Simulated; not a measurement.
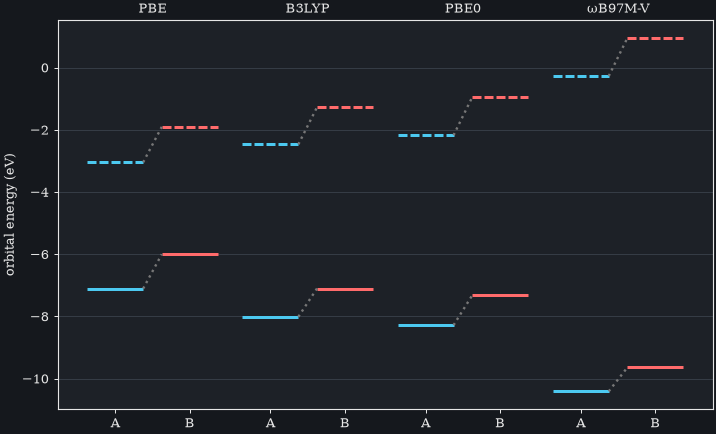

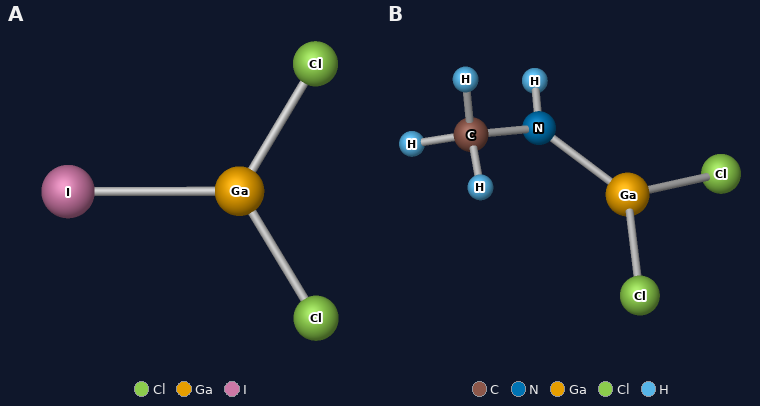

One change: A, GaICl₂ (SMILES [Cl][Ga]([Cl])[I]), becomes B, CH₄Cl₂GaN (SMILES C[NH][Ga]([Cl])[Cl]). I on Ga is replaced by CH₄N (bound through N). HOMO (solid) and LUMO (dashed) computed in def2-TZVPP at PBE0-D4/def2-TZVP geometries, both minima by their frequencies, gas phase. Empty levels above zero depend strongly on the basis.

**What does the change do to HOMO and LUMO?**

PBE: the HOMO rises by 1.11 eV, the LUMO rises by 1.14 eV, and the separation goes from 4.06 to 4.09 eV. B3LYP: the HOMO rises by 0.91 eV, the LUMO rises by 1.19 eV, and the separation goes from 5.54 to 5.83 eV. PBE0: the HOMO rises by 0.96 eV, the LUMO rises by 1.22 eV, and the separation goes from 6.11 to 6.37 eV. ωB97M-V: the HOMO rises by 0.77 eV, the LUMO rises by 1.22 eV, and the separation goes from 10.14 to 10.59 eV.

**Do the functionals agree on the effect?**

They agree on the direction for both levels; the HOMO shift lies between 0.77 and 1.11 eV and the LUMO shift between 1.14 and 1.22 eV, while the separations themselves differ by up to 6.5 eV between functionals.

Note: core potentials past krypton; spin-orbit coupling is left out, and with I it can shift these values; one conformer of each flexible molecule.
